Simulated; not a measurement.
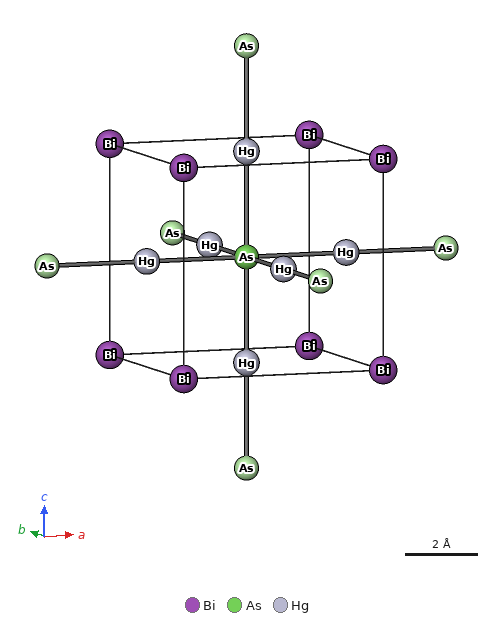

The structure as given in the input (ball-and-stick view of the cell of the calculation, seen slightly off an axis; neighbours outside the cell are drawn fainter). An atom can appear more than once, as a periodic image.

**Run report: Hg₃BiAs, single-point calculation**

Hg₃BiAs (Pm-3m, 5 atoms in the cell), computed with DFT LDA, scalar-relativistic, plane waves, PAW, no spin polarisation.

### The input
```yaml
crystal:
  lattice:
    - [5.9291509913, 0.0, 0.0]
    - [0.0, 5.9291509913, 0.0]
    - [0.0, 0.0, 5.9291509913]
  atoms:
    - { symbol: Bi, position: [0.0, 0.0, 0.0] }
    - { symbol: As, position: [0.5, 0.5, 0.5] }
    - { symbol: Hg, position: [0.5, 0.5, 0.0] }
    - { symbol: Hg, position: [0.5, 0.0, 0.5] }
    - { symbol: Hg, position: [0.0, 0.5, 0.5] }
basis:
  ecutwfc: 420
kpoints:
  mp_grid: { grid: [4, 4, 4] }
hamiltonian:
  xc: lda
scf:
  occupations: { method: gaussian, width: 0.05 }
output:
  forces: true
  stress: true
  eigenvalues: true
```

Run as:
```bash
dft run input.yaml --threads 1 --pin off --max-ram 1228MiB --backend cpu --events-out ev --progress --plain --runs-dir out
```

### The program's output
```
Engine: dft, aarch64-unknown-linux-gnu
Pseudopotentials: kind: paw
Pseudopotential: Bi, paw, valence charge 15, recommended cutoff 420 eV (normal), Bi.paw
Pseudopotential: As, paw, valence charge 15, recommended cutoff 420 eV (normal), As.paw
Pseudopotential: Hg, paw, valence charge 20, recommended cutoff 420 eV (normal), Hg.paw
Functional definition: SPW92
  exchange = slater_x
  correlation = pw_c
Crystal: 5 atoms, lattice volume = 208.438 Å³
Basis set: ecut = 420 eV, 4067 PW (Γ)
Bands: 54, of which v1, the nominal top of the filled ones, is band 45 counted from 1 (44 counted from 0)
Symmetry: 48 space group operations
Space group: Pm-3m (ITA 221), of the structure as read, at distance tolerance 5.9e-5 Å
k-points: 10 of 64
Non-local potential: Bi, projectors of the file, l = 0: 2, l = 1: 2, l = 2: 2, l = 3: 2
Non-local potential: As, projectors of the file, l = 0: 2, l = 1: 2, l = 2: 3, l = 3: 1
Non-local potential: Hg, projectors of the file, l = 0: 3, l = 1: 2, l = 2: 2, l = 3: 1
PAW form: soft (Blöchl's): semilocal exchange-correlation on the pseudo side does not see the compensation charge
PAW frozen core: Bi, regenerated for the run's functional, and the local potential with it (the file was generated under x = pbe(κ = 0.804, μ = 0.2195149727645171), c = pbe(β = 0.06672455060314922))
PAW frozen core: As, regenerated for the run's functional, and the local potential with it (the file was generated under x = pbe(κ = 0.804, μ = 0.2195149727645171), c = pbe(β = 0.06672455060314922))
PAW frozen core: Hg, regenerated for the run's functional, and the local potential with it (the file was generated under x = pbe(κ = 0.804, μ = 0.2195149727645171), c = pbe(β = 0.06672455060314922))
PAW one-centre angular grid: Bi, 590 points (default); XC on 64 Gauss nodes
PAW one-centre angular grid: As, 590 points (default); XC on 64 Gauss nodes
PAW one-centre angular grid: Hg, 590 points (default); XC on 64 Gauss nodes
Initial density: superposition of atomic densities (neutral atoms: chi_scale 0, normalization atom), corrected by the library's trained network
Initial wavefunctions: pseudopotential atomic-orbital guess
Functional: x = slater, c = lda
SCF iter   1: F=—  HF=-57422.005350 eV  |F-HF|=—  |Δ(HF+E_count)|=         —  Δρ=5.91e-3  dr2=4.04e-1  ethr=1.77e-3  ⟨swp⟩=6.8  Hψ=1954  notcnv=0  defer=6
preconditioner: auto → LDOS  [metal: Δε(μ)=0.024 eV  Ē_g=8.289 eV  σ=0.050 eV  W_gap=0.26  n_scr=56 (ndim 8)  ℏωp=17.4 eV  f_vac=0.090  D(μ)=24.06/eV (n_scr^D=340)  β→1.0]
SCF iter   2: F=—  HF=-57421.978590 eV  |F-HF|=—  |Δ(HF+E_count)|=   2.68e-2  Δρ=2.86e-3  dr2=8.34e-2  ethr=4.49e-4  ⟨swp⟩=1.2  Hψ=635  notcnv=0  defer=12
SCF iter   3: F=—  HF=-57421.976226 eV  |F-HF|=—  |Δ(HF+E_count)|=   2.36e-3  Δρ=2.75e-3  dr2=5.07e-2  ethr=9.26e-5  ⟨swp⟩=2.0  Hψ=904  notcnv=0  defer=22
SCF iter   4: F=—  HF=-57421.970386 eV  |F-HF|=—  |Δ(HF+E_count)|=   5.84e-3  Δρ=1.18e-3  dr2=1.32e-2  ethr=5.64e-5  ⟨swp⟩=2.7  Hψ=730  notcnv=0  defer=22
SCF iter   5: F=—  HF=-57421.968682 eV  |F-HF|=—  |Δ(HF+E_count)|=   1.70e-3  Δρ=4.72e-4  dr2=1.26e-3  ethr=1.47e-5  ⟨swp⟩=1.8  Hψ=530  notcnv=0  defer=22
SCF iter   6: F=—  HF=-57421.968760 eV  |F-HF|=—  |Δ(HF+E_count)|=   7.85e-5  Δρ=2.42e-4  dr2=4.05e-4  ethr=1.40e-6  ⟨swp⟩=2.0  Hψ=852  notcnv=0  defer=22
SCF iter   7: F=—  HF=-57421.968727 eV  |F-HF|=—  |Δ(HF+E_count)|=   3.35e-5  Δρ=9.68e-5  dr2=6.88e-5  ethr=4.50e-7  ⟨swp⟩=2.6  Hψ=786  notcnv=0  defer=22
SCF iter   8: F=—  HF=-57421.968737 eV  |F-HF|=—  |Δ(HF+E_count)|=   1.01e-5  Δρ=2.82e-5  dr2=4.65e-6  ethr=7.64e-8  ⟨swp⟩=2.1  Hψ=728  notcnv=0  defer=22
SCF iter   9: F=—  HF=-57421.968736 eV  |F-HF|=—  |Δ(HF+E_count)|=   4.85e-7  Δρ=1.19e-5  dr2=9.14e-7  ethr=5.17e-9  ⟨swp⟩=2.0  Hψ=801  notcnv=0  defer=22
SCF iter  10: F=-57421.968736 eV  HF=-57421.968736 eV  |F-HF|=2.11e-8  |Δ(HF+E_count)|=   2.07e-9  Δρ=2.61e-6  dr2=2.17e-8  ethr=1.11e-10  ⟨swp⟩=9.8  Hψ=2319  notcnv=0
SCF 1 converged in 10 iterations: F = -57421.968736 eV  dr2 = 2.17e-8
  greatest PAW one-centre occupation: 1.000 electrons in one spin orbital (limit 2), on the Hg atom at site 3 (counted from 0), in its partial waves of l = 0
```

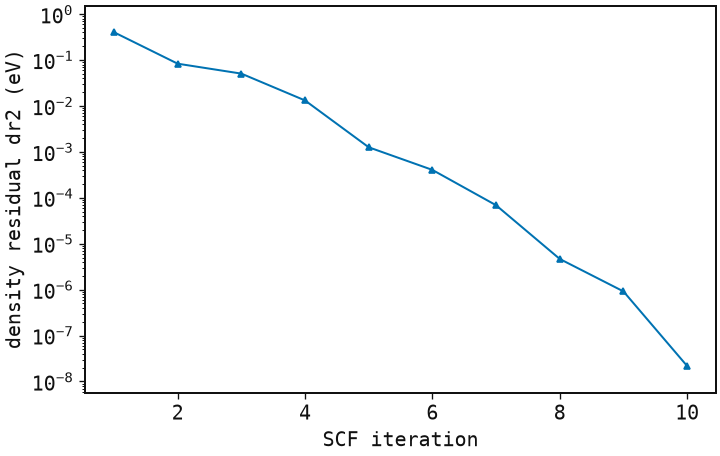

Convergence of the self-consistent field: density residual dr2 against the SCF iteration. The residual falls at every step.

```
SCF converged after 10 iterations
Free energy (F): -57421.968736 eV
Harris-Foulkes:  -57421.968736 eV  (|F-HF|=2.11e-8)
Internal energy: -57421.947669 eV  (E = F + TS)
E sigma→0 (E₀):  -57421.958203 eV
Entropy (-TS):   -0.021067 eV (-4.213 meV/atom)
Fermi energy:    5.524190 eV
--- Per-component energies (eV) ---
  E_band       = -2155.261167
  E_kinetic    = 2207.064647
  E_local      = -14944.620087  (includes V_loc(G=0)·N_el)
  E_nonlocal   = 141.214125
  E_hartree    = 6423.306407
  E_xc         = -874.840470
  E_vxc        = -995.124980  (∫ρ·V_xc dr)
  E_paw        = -41074.223505  (= ΣΔE_a)
  E_vpaw       = -1410.408655  (= ΣTr[D̂ρ^β])
  E_aug_tail   = 0.002026  (compensation charges beyond the density's cutoff)
  E_ewald      = -9303.649435
  E_core_change = 3.798623  (= ΣΔE_core)
  E_smearing   = -0.021067  (= −TS)
  E_closure    = -0.000000  (closes the sum)
  Σ components = -57421.968736   (vs F -57421.968736, Δ=0.00e0)
--- Forces (eV/Å), atoms counted from 1 ---
  atom   1  Bi    -0.00000000     0.00000000    -0.00000000
  atom   2  As     0.00000000     0.00000000     0.00000000
  atom   3  Hg    -0.00000000    -0.00000000     0.00000000
  atom   4  Hg     0.00000000    -0.00000000    -0.00000000
  atom   5  Hg     0.00000000     0.00000000     0.00000000
  max |Σ_I F_I| component: 1.83e-28 eV/Å
--- Stress (GPa, compression-positive) ---
       -6.714732      -0.000000       0.000000
        0.000000      -6.714732      -0.000000
        0.000000      -0.000000      -6.714732
  P = ⅓ Tr σ = -6.7147 GPa (-67.147 kbar)
--- Band table (eV; the first three rows and the last of 10) ---
  k-point 0: bands = ["-108.9655", "-108.9655", "-108.9655", "-57.2914", "-57.2914", "-57.2914", "-57.2408", "-57.2408", "-57.2408", "-57.2408", "-57.2408", "-57.2408", "-30.5280", "-30.5280", "-30.5258", "-30.5258", "-30.5258", "-16.8172", "-16.8172", "-16.8172", "-16.8171", "-16.8171", "-5.4636", "-4.4034", "-0.7985", "-0.7985", "-0.7985", "-0.7027", "-0.7027", "-0.6034", "-0.6034", "-0.5199", "-0.5199", "-0.5199", "-0.4586", "-0.4586", "-0.4586", "-0.4091", "-0.2378", "2.7313", "3.1140", "3.1140", "3.2348", "3.2348", "3.2348", "5.5205", "5.5205", "5.5205", "9.9969", "9.9969", "9.9969", "10.7294", "10.7294", "10.7294"]
  k-point 1: bands = ["-108.9655", "-108.9655", "-108.9655", "-57.2914", "-57.2914", "-57.2914", "-57.2408", "-57.2408", "-57.2408", "-57.2408", "-57.2408", "-57.2408", "-30.5280", "-30.5279", "-30.5258", "-30.5258", "-30.5258", "-16.8172", "-16.8172", "-16.8172", "-16.8171", "-16.8170", "-5.3809", "-4.3959", "-0.8524", "-0.7934", "-0.7630", "-0.7630", "-0.7019", "-0.5989", "-0.5757", "-0.5370", "-0.5370", "-0.5250", "-0.5128", "-0.5128", "-0.4586", "-0.4305", "-0.3265", "1.7367", "2.5909", "3.1425", "3.3925", "3.3925", "5.3949", "5.5069", "5.5069", "6.0675", "9.1017", "9.5054", "9.5054", "9.7347", "10.2222", "10.2222"]
  k-point 2: bands = ["-108.9655", "-108.9655", "-108.9655", "-57.2914", "-57.2914", "-57.2914", "-57.2408", "-57.2408", "-57.2408", "-57.2408", "-57.2408", "-57.2408", "-30.5280", "-30.5278", "-30.5258", "-30.5258", "-30.5258", "-16.8172", "-16.8172", "-16.8172", "-16.8171", "-16.8170", "-5.2898", "-4.3912", "-1.0555", "-0.7881", "-0.7011", "-0.6700", "-0.6700", "-0.6522", "-0.6522", "-0.5962", "-0.5333", "-0.5303", "-0.5255", "-0.5255", "-0.4665", "-0.4585", "-0.3865", "1.3740", "2.3830", "3.1725", "3.5696", "3.5696", "5.4626", "5.4626", "6.4311", "7.6313", "8.5976", "8.9925", "9.3542", "9.3542", "9.6429", "9.6429"]
  k-point 9: bands = ["-108.9655", "-108.9655", "-108.9655", "-57.2917", "-57.2912", "-57.2912", "-57.2410", "-57.2410", "-57.2410", "-57.2407", "-57.2407", "-57.2407", "-30.5277", "-30.5277", "-30.5258", "-30.5258", "-30.5258", "-16.8173", "-16.8173", "-16.8173", "-16.8169", "-16.8169", "-4.9189", "-4.3615", "-1.1936", "-1.1936", "-1.1936", "-0.6472", "-0.6472", "-0.6472", "-0.6403", "-0.6403", "-0.6403", "-0.5668", "-0.4889", "-0.4889", "-0.4406", "-0.4406", "-0.4406", "1.6902", "1.6902", "1.6902", "4.4486", "4.4486", "4.4486", "7.8252", "7.8252", "7.8252", "9.1703", "9.1703", "9.1703", "9.3452", "10.6493", "10.6493"]
```

### Summary

```csv
quantity,value
outcome,converged
space group (tolerance 0.01 Å),Pm-3m (221)
electrons treated,90
free energy,−57421.9687 eV
Fermi energy,5.524 eV
gap on the k-point mesh,none (metallic)
pressure,−6.71 GPa
largest force (length of the vector),under 0.001 eV/Å
hardware,"1 thread of Arm Neoverse N1, 54 GiB of memory available, shared host"
wall time,15 s
peak memory,0.44 GiB
```

### Remarks

Spin–orbit coupling is left out, which matters for Bi and Hg. The cell is under a tension of 6.7 GPa at this level, so it is not at its equilibrium volume.
